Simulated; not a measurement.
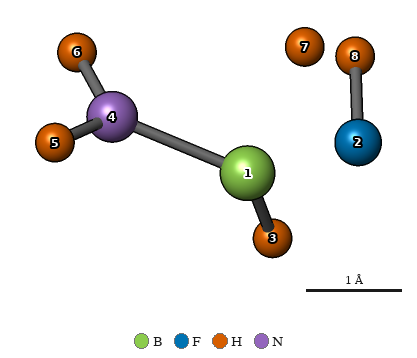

**Figure 1.** The starting structure (ball-and-stick view, seen at a tilt; atoms are numbered from 1 in the order of the input). Bond lengths as drawn: B–H 1.19 Å, B–N 1.55 Å, F–H 1.17 Å and H–N 1.06 Å.

Geometry relaxation of BNH5F

System: BNH5F.
Method: RKS PBE/def2-mTZVP.

The input holds or restrains some coordinates. Forces given for the steps count only the free coordinates. It belongs to a series of runs on one base structure; here: pulled along the bonds that form and break, towards end B. Figures and captions count atoms from 1; the log counts them from 0 in places.

Input:
```yaml
crystal:
  periodic: [false, false, false]
  atoms:
    - { symbol: B, position_ang: [0.0, 0.0, 0.0] }
    - { symbol: F, position_ang: [0.0, 0.0, 1.67] }
    - { symbol: H, position_ang: [1.0305, 0.0, -0.595] }
    - { symbol: "N", position_ang: [-1.3423, 0.0, -0.775] }
    - { symbol: H, position_ang: [-2.0112, -0.8164, -0.6764] }
    - { symbol: H, position_ang: [-1.5914, 0.8164, -1.4036] }
    - { symbol: H, position_ang: [-0.1864, 1.4017, 0.4698] }
    - { symbol: H, position_ang: [-0.1469, 1.1046, 1.3144] }
basis:
  gaussian: { orbitals: def2-mTZVP }
hamiltonian:
  xc: pbe
relax:
  f_tol: 0.15
  max_steps: 25
  restrain:
    - { distance: [0, 6], at: 1.19, k: 30.0 }
    - { distance: [7, 1], at: 0.92, k: 30.0 }
    - { distance: [0, 1], at: 2.52, k: 30.0 }
    - { distance: [7, 6], at: 1.86, k: 30.0 }
```

Machine: 1 thread of Arm Neoverse V2, 24 GiB of memory available, shared host.

Launch command:
```bash
dft run input.yaml --threads 1 --pin off --max-ram 2048MiB --backend cpu --events-out ev --progress --plain --runs-dir out
```

What the program printed:
```
The last accepted step is kept in [file] (removed where the run ends without a failure and the disk answers)
Engine: dft, aarch64-unknown-linux-gnu
Functional definition: PBE
  parameter kappa = 0.804
  parameter beta = 0.06672455060314922
  exchange = pbe_x(kappa = kappa, mu = beta*pi^2/3)
  correlation = pbe_c(beta = beta)
675 factors; their error is unknown
mean field evaluation 1: about -4949.5167 eV, gradient 6.9e1 eV
mean field evaluation 2: about -4899.9046 eV, gradient 1.3e2 eV
mean field evaluation 4: about -4957.8974 eV, gradient 1.9e1 eV
mean field evaluation 8: about -4958.4489 eV, gradient 8.5e-2 eV
mean field evaluation 16: about -4958.4302 eV, gradient 6.6e-5 eV
mean field -4958.43020477 eV, -182.2189490807 hartree, gradient 6.6e-5 eV, S^2 0.000000; 0 other end points of the search recorded, 0 dependent functions left out
the calculation of the forces begins
reference -4958.43024221 eV, -182.2189504564 hartree; 13, 13 occupied and 59, 59 virtual orbitals, 675 factors
relax step   1: F+E_penalty+E_count = -4958.43020477 eV  Δ(F+E_penalty+E_count) = +0.000e0 eV  max|allowed force component| = 3.822e0 eV/Å  E_restraint = 27.05663240 eV  max|allowed force component, restraints' pulls added| = 3.147e1 eV/Å  Δτ_max = 0.0000 Å  (26 SCF iters, accepted)
  distance B 0 - H 6 = 1.4900 Å
  distance H 7 - F 1 = 1.1697 Å
  distance B 0 - F 1 = 1.6700 Å
  distance H 7 - H 6 = 0.8962 Å
these checks for a lower state are left out or cut short: starts, cluster_reference, orbital_swaps, neighbouring_geometries, increment
675 factors; their error is unknown
mean field -4959.00020102 eV, -182.2398960564 hartree, gradient 1.8e-5 eV, S^2 0.000000; 0 other end points of the search recorded, 0 dependent functions left out
[... from here on the field's lines of each further geometry are left out, up to the last ...]
relax step   2: F+E_penalty+E_count = -4959.00020102 eV  Δ(F+E_penalty+E_count) = -5.700e-1 eV  max|allowed force component| = 3.460e0 eV/Å  E_restraint = 11.69548861 eV  max|allowed force component, restraints' pulls added| = 1.858e1 eV/Å  Δτ_max = 0.1971 Å  (35 SCF iters, accepted)
relax step   3: F+E_penalty+E_count = -4959.72689079 eV  Δ(F+E_penalty+E_count) = -7.267e-1 eV  max|allowed force component| = 2.314e0 eV/Å  E_restraint = 2.43842176 eV  max|allowed force component, restraints' pulls added| = 8.535e0 eV/Å  Δτ_max = 0.1945 Å  (35 SCF iters, accepted)
relax step   4: F+E_penalty+E_count = -4960.30829809 eV  Δ(F+E_penalty+E_count) = -5.814e-1 eV  max|allowed force component| = 1.828e0 eV/Å  E_restraint = 0.01527384 eV  max|allowed force component, restraints' pulls added| = 2.168e0 eV/Å  Δτ_max = 0.1946 Å  (35 SCF iters, accepted)
relax step   5: F+E_penalty+E_count = -4960.73277618 eV  Δ(F+E_penalty+E_count) = -4.245e-1 eV  max|allowed force component| = 1.309e0 eV/Å  E_restraint = 0.00679008 eV  max|allowed force component, restraints' pulls added| = 1.309e0 eV/Å  Δτ_max = 0.2000 Å  (35 SCF iters, accepted)
relax step   6: F+E_penalty+E_count = -4960.88340950 eV  Δ(F+E_penalty+E_count) = -1.506e-1 eV  max|allowed force component| = 2.436e0 eV/Å  E_restraint = 0.08322094 eV  max|allowed force component, restraints' pulls added| = 3.523e0 eV/Å  Δτ_max = 0.1915 Å  (36 SCF iters, accepted)
relax step   7: F+E_penalty+E_count = -4961.28631141 eV  Δ(F+E_penalty+E_count) = -4.029e-1 eV  max|allowed force component| = 7.874e-1 eV/Å  E_restraint = 0.01659452 eV  max|allowed force component, restraints' pulls added| = 8.119e-1 eV/Å  Δτ_max = 0.2000 Å  (29 SCF iters, accepted)
relax step   8: F+E_penalty+E_count = -4961.31664867 eV  Δ(F+E_penalty+E_count) = -3.034e-2 eV  max|allowed force component| = 6.582e-1 eV/Å  E_restraint = 0.00631492 eV  max|allowed force component, restraints' pulls added| = 3.790e-1 eV/Å  Δτ_max = 0.1999 Å  (28 SCF iters, accepted)
relax step   9: F+E_penalty+E_count = -4961.30573666 eV  Δ(F+E_penalty+E_count) = +1.091e-2 eV  max|allowed force component| = 5.529e-1 eV/Å  E_restraint = 0.00663806 eV  max|allowed force component, restraints' pulls added| = 5.274e-1 eV/Å  Δτ_max = 0.1368 Å  (29 SCF iters, rejected (line search))
relax step  10: F+E_penalty+E_count = -4961.33520932 eV  Δ(F+E_penalty+E_count) = -1.856e-2 eV  max|allowed force component| = 5.008e-1 eV/Å  E_restraint = 0.00942527 eV  max|allowed force component, restraints' pulls added| = 3.472e-1 eV/Å  Δτ_max = 0.0665 Å  (29 SCF iters, accepted)
the calculation of the forces begins
reference -4961.33756127 eV, -182.3257924613 hartree; 13, 13 occupied and 59, 59 virtual orbitals, 675 factors
relax step  11: F+E_penalty+E_count = -4961.33752520 eV  Δ(F+E_penalty+E_count) = -2.316e-3 eV  max|allowed force component| = 5.134e-1 eV/Å  E_restraint = 0.00752884 eV  max|allowed force component, restraints' pulls added| = 1.033e-1 eV/Å  Δτ_max = 0.0881 Å  (29 SCF iters, accepted)
  distance B 0 - H 6 = 1.1999 Å
  distance H 7 - F 1 = 0.9363 Å
  distance B 0 - F 1 = 2.5311 Å
  distance H 7 - H 6 = 1.8565 Å
675 factors; their error is unknown
mean field evaluation 96: about -4960.4358 eV, gradient 1.9e1 eV
```

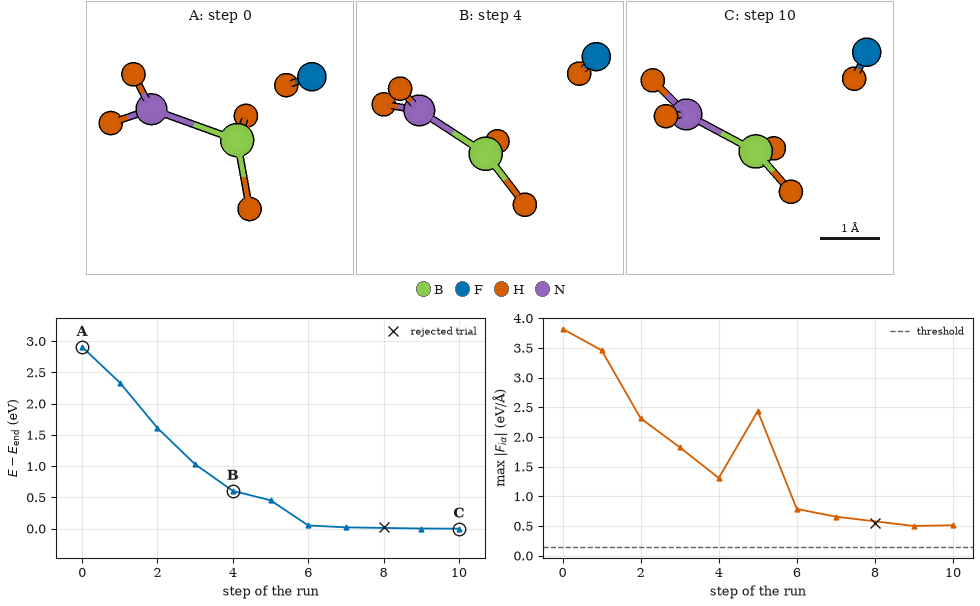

**Figure 2.** Frames of the restrained relaxation (ball-and-stick view, seen at a tilt) above the curves, on which the letters mark them (the first geometry is step 0 here and step 1 in the log).

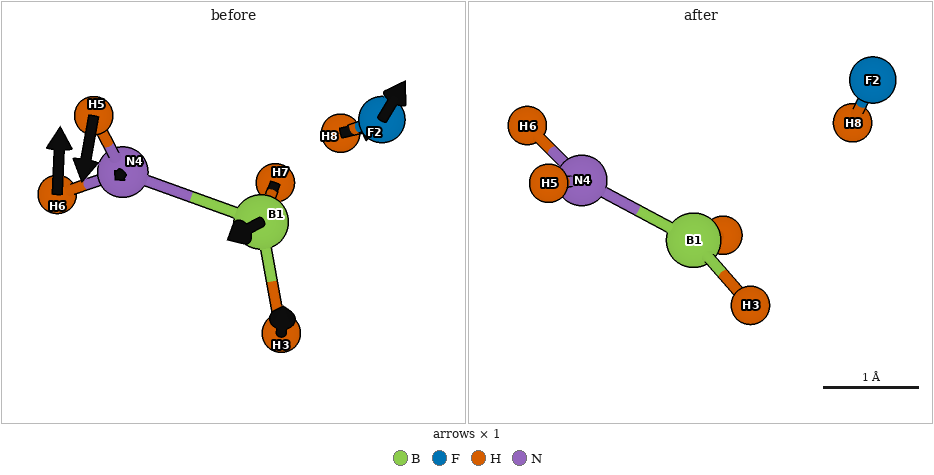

**Figure 3.** Before (left) and after (right) the restrained relaxation, at one scale (ball-and-stick view, seen at a tilt). The black arrows give the displacements, at true length. Over 10 geometry steps the energy falls by 2.907 eV. The largest force component goes from 3.8 to 0.51 eV/Å. The line search rejected the trial step at point 8 (counted from 0) and went back. H6 moves most after the best rigid fit: 0.73 Å. Largest moves by element: H 0.73 Å, B 0.55 Å, F 0.52 Å, N 0.13 Å. Distances before and after: B1–H7 1.490 → 1.200 Å, F2–H8 1.170 → 0.936 Å, B1–N4 1.550 → 1.393 Å, N4–H5 1.060 → 1.017 Å. Among the angles that change: N4–B1–H7 92.8° → 118.2°, H3–B1–H7 105.4° → 121.7°, H5–N4–H6 120.0° → 112.8°. (Atoms are counted from 1 in the order of the input.)

```
mean field -4961.33752520 eV, -182.3257911358 hartree, gradient 1.4e-5 eV, S^2 0.000000; 1 other end points of the search recorded, 0 dependent functions left out
the calculation of the forces begins
reference -4961.33756127 eV, -182.3257924613 hartree; 13, 13 occupied and 59, 59 virtual orbitals, 675 factors
Total energy: -4961.33756127 eV, -182.3257924613 hartree
Atom 0 at    -0.083494     0.383091    -0.383462 Å, force    -0.028582    -0.311798    -0.513401 eV/Å
Atom 1 at    -0.127796     0.182627     2.139337 Å, force    -0.094557    -0.356314     0.511880 eV/Å
Atom 2 at     0.805040    -0.419782    -0.423901 Å, force    -0.001012     0.012819     0.036390 eV/Å
Atom 3 at    -1.339869     0.047894    -0.882519 Å, force    -0.023412     0.047848     0.009239 eV/Å
Atom 4 at    -1.570411    -0.884344    -1.217632 Å, force     0.003562    -0.001848     0.003578 eV/Å
Atom 5 at    -2.135087     0.682853    -0.902866 Å, force     0.027009    -0.013772     0.008372 eV/Å
Atom 6 at     0.109408     1.520215    -0.052494 Å, force     0.019716     0.271742     0.167574 eV/Å
Atom 7 at     0.094510     0.993745     1.727736 Å, force     0.097276     0.351323    -0.223631 eV/Å
Dipole moment:    -0.324816     0.178745    -0.302036 e Å
```

Trajectory as extended XYZ (Å, eV, eV/Å), 11 frames, from step=1 to step=11:
```
8
Properties=species:S:1:pos:R:3:forces:R:3 step=1 energy=-4958.43020
B     0.0000    0.0000    0.0000   -3.2943   3.3534  -0.7796
F     0.0000    0.0000    1.6700    0.2999  -3.8220   0.8095
H     1.0305    0.0000   -0.5950    0.4960  -0.6456   0.6663
N    -1.3423    0.0000   -0.7750    0.9997  -1.4289   1.2138
H    -2.0112   -0.8164   -0.6764    0.7893   1.5626  -0.5221
H    -1.5914    0.8164   -1.4036    0.2750  -1.5666   1.0897
H    -0.1864    1.4017    0.4698    0.3436   1.6936  -1.3834
H    -0.1469    1.1046    1.3144    0.0908   0.8534  -1.0942
8
Properties=species:S:1:pos:R:3:forces:R:3 step=2 energy=-4959.00020
B    -0.0262    0.0961   -0.1049   -2.4609   3.4604  -0.7334
F    -0.0027   -0.0106    1.8180   -0.2116   0.6765  -0.3844
H     1.0413   -0.0070   -0.5972    0.6167  -1.0652   0.6025
N    -1.3461   -0.0069   -0.7804    0.4885  -1.1678   0.6330
H    -2.0056   -0.8067   -0.6796    0.6538   0.8454  -0.7431
H    -1.5942    0.8007   -1.3959   -0.2329  -1.0193   1.0183
H    -0.1809    1.4183    0.2735    0.8167  -0.1952   0.0351
H    -0.1333    1.0224    1.4708    0.3296  -1.5349  -0.4281
8
Properties=species:S:1:pos:R:3:forces:R:3 step=3 energy=-4959.72689
B    -0.0541    0.2125   -0.2582   -0.5617   2.3144  -0.3925
F    -0.0050    0.0251    1.9609   -0.0581   0.1002   0.0648
H     1.0547   -0.0315   -0.5921    0.3320  -1.2784   0.5323
N    -1.3534   -0.0165   -0.7892   -0.1998  -0.6647  -0.0742
H    -1.9963   -0.8055   -0.6920    0.4361   0.0740  -0.8603
H    -1.6079    0.7891   -1.3817   -0.8634  -0.5057   0.8063
H    -0.1632    1.4063    0.1183    0.8335   0.2172  -0.0589
H    -0.1223    0.9269    1.6382    0.0814  -0.2570  -0.0175
8
Properties=species:S:1:pos:R:3:forces:R:3 step=4 energy=-4960.30830
B    -0.0621    0.3402   -0.4049    0.7863  -0.5122  -0.0643
F     0.0038    0.0416    2.0687    0.2643  -1.8276   0.8199
H     1.0717   -0.1436   -0.5484   -1.0003  -0.3820   0.4089
N    -1.3693   -0.0241   -0.8127    0.4981   0.6580  -0.1805
H    -1.9498   -0.8540   -0.7625    0.3928  -0.2171  -0.7040
H    -1.7174    0.7960   -1.3243   -1.1056  -0.4498   0.6476
H    -0.0931    1.4571    0.0150    0.4349   0.9259  -0.2998
H    -0.1315    0.8932    1.7733   -0.2705   1.8048  -0.6278
8
Properties=species:S:1:pos:R:3:forces:R:3 step=5 energy=-4960.73278
B    -0.0529    0.3430   -0.4084    0.1150  -0.5414  -0.2710
F    -0.0927    0.0602    2.0793    0.0000  -0.6218   0.5189
H     1.0292   -0.1968   -0.4998   -0.5340  -0.4201   0.2861
N    -1.3530   -0.0325   -0.8172    0.4214   1.3095  -0.1658
H    -1.8631   -0.9112   -0.8857    0.3641   0.1015  -0.5185
H    -1.8075    0.8404   -1.1513   -0.7305  -1.1598   0.5926
H    -0.0621    1.4807   -0.0411    0.3506   0.7145  -0.1758
H    -0.0457    0.9225    1.7284    0.0135   0.6176  -0.2665
8
Properties=species:S:1:pos:R:3:forces:R:3 step=6 energy=-4960.88341
B    -0.0505    0.3581   -0.4190   -0.0549  -0.5882  -0.2883
F    -0.2143    0.0854    2.1031    0.6378   1.6736  -0.5200
H     0.9864   -0.2503   -0.4481   -0.2980  -0.3078   0.1246
N    -1.3377   -0.0375   -0.8200   -0.5415   1.8844  -0.3174
H    -1.7718   -0.9618   -1.0070    0.4653   0.9559  -0.1322
H    -1.9010    0.8667   -0.9862    0.1249  -2.4358   0.3607
H    -0.0326    1.5142   -0.0973    0.2868   0.4670  -0.0138
H     0.0737    0.9315    1.6789   -0.6205  -1.6490   0.7864
8
Properties=species:S:1:pos:R:3:forces:R:3 step=7 energy=-4961.28631
B    -0.0693    0.3794   -0.4033    0.7874  -0.2590  -0.1726
F    -0.1714    0.1390    2.1181    0.0397   0.0716   0.3049
H     0.8927   -0.3489   -0.3927   -0.2811  -0.0231  -0.0120
N    -1.3215    0.0189   -0.8492   -0.7374   0.4412  -0.2228
H    -1.6614   -0.8978   -1.1243    0.1863  -0.0786  -0.0568
H    -2.0381    0.7473   -0.9029   -0.0724  -0.3732   0.0225
H     0.0516    1.5384   -0.0998    0.1070   0.2491   0.1197
H     0.0696    0.9300    1.6582   -0.0296  -0.0279   0.0171
8
Properties=species:S:1:pos:R:3:forces:R:3 step=8 energy=-4961.31665
B    -0.0451    0.3874   -0.4003    0.0361  -0.6282  -0.6582
F    -0.1525    0.1863    2.1168   -0.0569  -0.3565   0.5000
H     0.8018   -0.4551   -0.5355    0.1201   0.1988   0.1643
N    -1.3167    0.0513   -0.8571   -0.1470   0.1997   0.0765
H    -1.5531   -0.8784   -1.1956    0.0176   0.0194   0.0108
H    -2.1217    0.6706   -0.8057   -0.0490   0.0024  -0.0388
H     0.1854    1.5111   -0.0497   -0.0026   0.2387   0.1487
H    -0.0458    1.0332    1.7314    0.0817   0.3257  -0.2034
8
Properties=species:S:1:pos:R:3:forces:R:3 step=9 energy=-4961.30574 accepted=F
B    -0.0677    0.3474   -0.4214   -0.2765   0.2305   0.0182
F    -0.1046    0.1955    2.1037   -0.0857  -0.4485   0.5529
H     0.8368   -0.4382   -0.4533   -0.1196  -0.0547  -0.1189
N    -1.3499    0.0554   -0.8856    0.1811  -0.2711  -0.1443
H    -1.5712   -0.8724   -1.2329   -0.1773  -0.0733  -0.1001
H    -2.1490    0.6891   -0.8965    0.2034  -0.0444   0.0751
H     0.0911    1.4658   -0.0127    0.1923   0.3133  -0.0461
H     0.0667    1.0637    1.8029    0.0823   0.3482  -0.2366
8
Properties=species:S:1:pos:R:3:forces:R:3 step=10 energy=-4961.33521
B    -0.0542    0.3748   -0.4021   -0.0388  -0.3369  -0.5008
F    -0.1604    0.1805    2.1198   -0.0447  -0.2349   0.4510
H     0.8361   -0.4256   -0.4869   -0.0359   0.0396   0.0544
N    -1.3295    0.0477   -0.8581    0.0367   0.0570   0.0090
H    -1.5757   -0.8798   -1.1948   -0.0143   0.0019  -0.0038
H    -2.1196    0.6882   -0.8356   -0.0062  -0.0340  -0.0086
H     0.1466    1.5064   -0.0598    0.0404   0.2926   0.1633
H     0.0090    1.0140    1.7217    0.0628   0.2146  -0.1646
8
Properties=species:S:1:pos:R:3:forces:R:3 step=11 energy=-4961.33752
B    -0.0835    0.3831   -0.3835   -0.0286  -0.3118  -0.5134
F    -0.1278    0.1826    2.1393   -0.0946  -0.3563   0.5119
H     0.8050   -0.4198   -0.4239   -0.0010   0.0128   0.0364
N    -1.3399    0.0479   -0.8825   -0.0234   0.0478   0.0092
H    -1.5704   -0.8843   -1.2176    0.0036  -0.0018   0.0036
H    -2.1351    0.6829   -0.9029    0.0270  -0.0138   0.0084
H     0.1094    1.5202   -0.0525    0.0197   0.2717   0.1676
H     0.0945    0.9937    1.7277    0.0973   0.3513  -0.2236
```

Summary:

| quantity | value |
| --- | --- |
| outcome | converged under the restraints of the input |
| total energy | −4961.3376 eV |
| mean-field energy | −4961.3376 eV |
| largest force (length of the vector) at the end, held atoms and coordinates included | 0.631 eV/Å |
| wall time | 17 s |
| peak memory | 0.13 GiB |
